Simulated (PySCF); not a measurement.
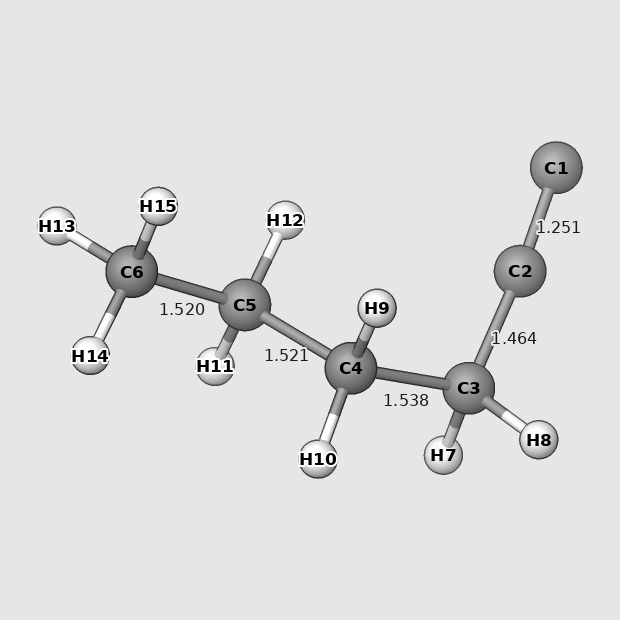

Bond lengths are marked in Å; every bond is drawn as one stick. The species has charge −1 and is a spin singlet. The computed structure is the end point of a PBE0-D3(BJ)/def2-SVP optimisation. No frequency run is at hand to confirm it as a minimum.

Which of the marked bonds are single, double, triple or aromatic?

C1–C2 triple; C2–C3 single; C3–C4 single; C4–C5 single; C5–C6 single. This is one Lewis structure.

Give the structure as SMILES.

[C-]#CCCCC

Run time: the PBE0-D3(BJ)/def2-SVP geometry optimisation behind this (15 atoms in its input) took 23 s (wall time) on one thread (processor not recorded).
